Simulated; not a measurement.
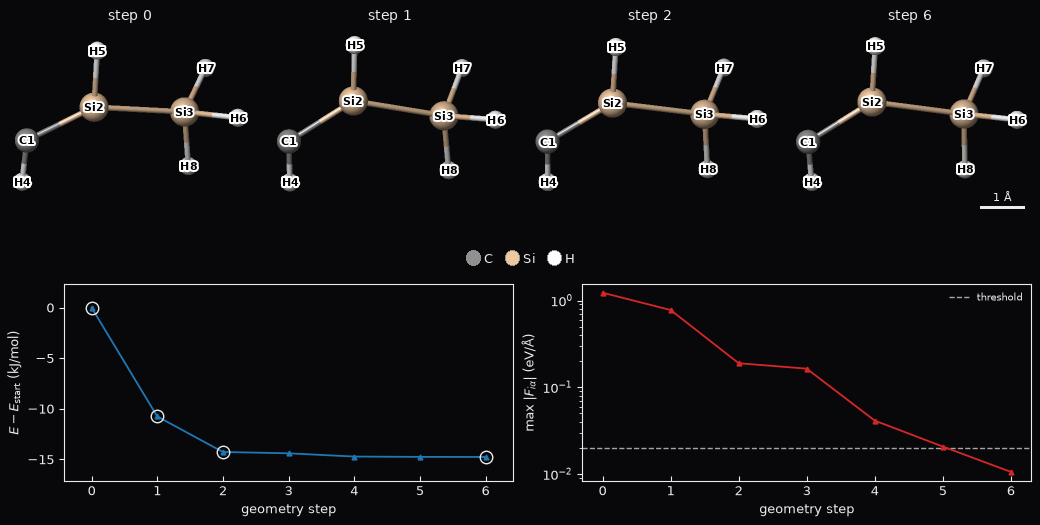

Frames of a relaxation of CH5Si2 (charge −1), marked on the history of the run. Style: ball-and-stick. Shown from a free direction.

The run was meant to prepare an end point of a later path (hydrogen shift) calculation, from a guessed geometry; whether the relaxed structure still is that end point isn't judged here.

The calculation used UKS PBE-D4/def2-mTZVP. Set-up: collinear spin; force threshold 0.02 eV/Å; at most 50 steps.

**What happens along the run?**

Over 6 geometry steps the energy falls by 14.8 kJ/mol. Largest force component: 1.2 eV/Å at the start, 0.011 eV/Å at the end. The atom that moves furthest after the best rigid fit is H4 (0.24 Å). Largest moves by element: H 0.24 Å, Si 0.16 Å, C 0.05 Å. Some distances before and after: Si2–Si3 2.284 → 2.384 Å, Si3–H6 1.502 → 1.523 Å, Si2–H5 1.534 → 1.514 Å, Si3–H8 1.496 → 1.513 Å. Bond angles that change, for instance: C1–Si2–Si3 146.0° → 134.3°, C1–Si2–H5 112.1° → 119.3°, Si3–Si2–H5 101.9° → 106.4°. Cost: 24 s on 2 threads of Arm Neoverse N1, on a shared host, peak memory 0.17 GiB. From step 0 to 1: H4 moves most (0.20 Å), energy −10.8 kJ/mol. From step 1 to 2: H5 moves most (0.07 Å), energy −3.51 kJ/mol. From step 2 to 6: H4 moves most (0.10 Å), energy −0.49 kJ/mol.

Limits of the set-up: the basis has no diffuse functions, which an anion needs.
